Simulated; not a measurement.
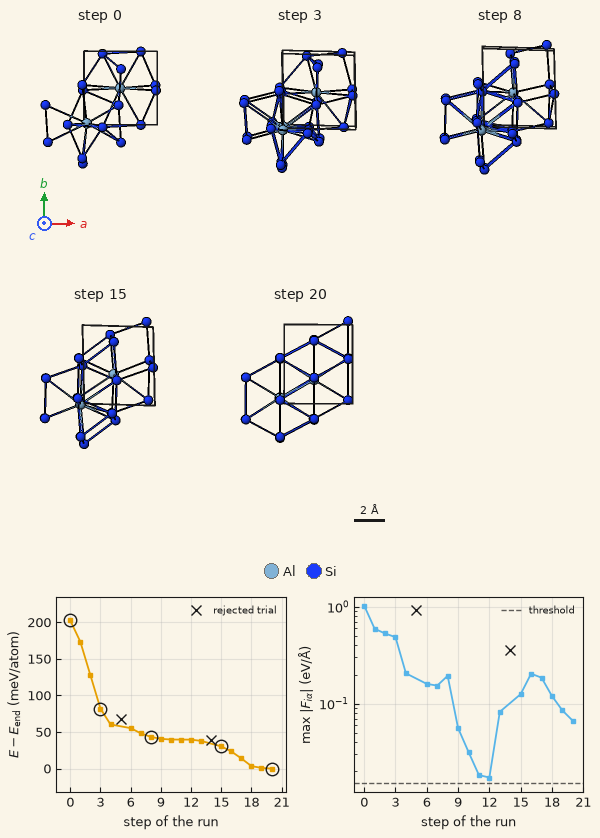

Frames of a relaxation of crystalline AlSi3 (built on the A15_223 type) (coarse preliminary run), marked on the history of the run. The picture is a ball-and-stick view of the cell of the calculation, seen along the c axis.

Case: A15 type (Pm-3n, No. 223); cell x1, atoms moved at random (sigma 0.1 Å) and cell strained at random (1.5 %), then relaxed without symmetry.

All numbers below come from DFT PBE, scalar-relativistic, plane waves, PAW. Set-up: plane-wave cutoff 420 eV; k-point mesh 6 × 6 × 6; occupations gaussian; smearing width 0.1 eV; no spin polarisation; cell and atoms relaxed; force threshold 0.015 eV/Å; at most 120 steps.

Describe the path.

The run was cut off at its time limit before the relaxation converged, so the last structure is only a point on the way. The energy falls by 203 meV per atom in 18 accepted moves (20 points after the start). Largest force component: 1 eV/Å at the start, 0.067 eV/Å at the end. Pressure: 0.81 GPa at the start and 0.03 GPa at the end. The line search rejected the trial steps at points 5, 14 of the run. The atom that moves furthest relative to the cell is a Si atom (1.23 Å along [3 −3 −1]). Largest moves by element: Si 1.23 Å, Al 1.12 Å. The volume changes by +3.6 %, with a 5.002 → 4.665 Å (−6.7 %), b 5.023 → 5.407 Å (+7.6 %), c 4.899 → 5.056 Å (+3.2 %), α 89.8° → 90.0°, β 90.5° → 90.0°. Some distances before and after: Al–Si 2.881 → 4.644 Å, Si–Si 4.377 → 2.649 Å, Al–Si 4.365 → 2.711 Å, Al–Si 2.621 → 3.722 Å. Bond angles that change, for instance: Si–Al–Si 121.0° → 178.0°, Si–Al–Si 177.5° → 120.9°, Al–Si–Si 123.6° → 178.1°. Within 0.06 Å the space group is P1 at the start and Pmmn at the end; at a tighter tolerance small leftover displacements or strains of the cell lower it. From step 0 to 3: a Si atom moves most (0.47 Å), volume +0.6 %, energy −121 meV per atom. From step 3 to 8: a Si atom moves most (0.49 Å), volume +4.5 %, energy −38.6 meV per atom. From step 8 to 15: a Si atom moves most (0.33 Å), volume −0.8 %, energy −13.0 meV per atom. From step 15 to 20: Si atoms move most (0.49 Å), volume −0.6 %, energy −30.4 meV per atom.

```json
{"step": "0", "E − E(0), meV/atom": "0.00", "largest force component, eV/Å": "1.0291", "pressure, GPa": "0.81", "volume, Å³/atom": "15.384", "note": ""}
{"step": "1", "E − E(0), meV/atom": "-29.06", "largest force component, eV/Å": "0.5941", "pressure, GPa": "0.71", "volume, Å³/atom": "15.232", "note": ""}
{"step": "2", "E − E(0), meV/atom": "-74.80", "largest force component, eV/Å": "0.5308", "pressure, GPa": "1.44", "volume, Å³/atom": "15.227", "note": ""}
{"step": "3", "E − E(0), meV/atom": "-120.57", "largest force component, eV/Å": "0.4864", "pressure, GPa": "1.80", "volume, Å³/atom": "15.477", "note": ""}
{"step": "4", "E − E(0), meV/atom": "-142.18", "largest force component, eV/Å": "0.2058", "pressure, GPa": "0.65", "volume, Å³/atom": "15.836", "note": ""}
{"step": "5", "E − E(0), meV/atom": "-134.71", "largest force component, eV/Å": "0.9376", "pressure, GPa": "-0.52", "volume, Å³/atom": "16.245", "note": "rejected"}
{"step": "6", "E − E(0), meV/atom": "-147.23", "largest force component, eV/Å": "0.1600", "pressure, GPa": "-0.01", "volume, Å³/atom": "16.012", "note": ""}
{"step": "7", "E − E(0), meV/atom": "-154.29", "largest force component, eV/Å": "0.1537", "pressure, GPa": "-0.48", "volume, Å³/atom": "16.155", "note": ""}
{"step": "8", "E − E(0), meV/atom": "-159.18", "largest force component, eV/Å": "0.1939", "pressure, GPa": "-0.69", "volume, Å³/atom": "16.167", "note": ""}
{"step": "9", "E − E(0), meV/atom": "-161.93", "largest force component, eV/Å": "0.0560", "pressure, GPa": "-0.05", "volume, Å³/atom": "15.982", "note": ""}
{"step": "10", "E − E(0), meV/atom": "-162.80", "largest force component, eV/Å": "0.0317", "pressure, GPa": "0.11", "volume, Å³/atom": "15.927", "note": ""}
{"step": "11", "E − E(0), meV/atom": "-162.91", "largest force component, eV/Å": "0.0183", "pressure, GPa": "0.02", "volume, Å³/atom": "15.944", "note": ""}
{"step": "12", "E − E(0), meV/atom": "-162.96", "largest force component, eV/Å": "0.0173", "pressure, GPa": "0.03", "volume, Å³/atom": "15.947", "note": ""}
{"step": "13", "E − E(0), meV/atom": "-164.71", "largest force component, eV/Å": "0.0824", "pressure, GPa": "0.26", "volume, Å³/atom": "15.985", "note": ""}
{"step": "14", "E − E(0), meV/atom": "-163.95", "largest force component, eV/Å": "0.3613", "pressure, GPa": "0.59", "volume, Å³/atom": "16.044", "note": "rejected"}
{"step": "15", "E − E(0), meV/atom": "-172.20", "largest force component, eV/Å": "0.1254", "pressure, GPa": "-0.17", "volume, Å³/atom": "16.045", "note": ""}
{"step": "16", "E − E(0), meV/atom": "-179.09", "largest force component, eV/Å": "0.2039", "pressure, GPa": "-0.31", "volume, Å³/atom": "16.041", "note": ""}
{"step": "17", "E − E(0), meV/atom": "-188.68", "largest force component, eV/Å": "0.1856", "pressure, GPa": "-0.49", "volume, Å³/atom": "16.025", "note": ""}
{"step": "18", "E − E(0), meV/atom": "-199.18", "largest force component, eV/Å": "0.1199", "pressure, GPa": "-0.08", "volume, Å³/atom": "15.930", "note": ""}
{"step": "19", "E − E(0), meV/atom": "-201.60", "largest force component, eV/Å": "0.0852", "pressure, GPa": "-0.04", "volume, Å³/atom": "15.925", "note": ""}
{"step": "20", "E − E(0), meV/atom": "-202.61", "largest force component, eV/Å": "0.0665", "pressure, GPa": "0.03", "volume, Å³/atom": "15.941", "note": ""}
```

Run time: the PBE cell relaxation behind this (8 atoms in its input) was stopped at its time limit after 13 min of wall time on one thread of Arm Neoverse V1, with a peak memory of 0.53 GiB. Command: `dft run input.yaml --threads 1 --pin off --max-ram 2560MiB --backend cpu --events-out ev --progress --plain --runs-dir out`. The host was shared, so the time is rough. The program was a development build.
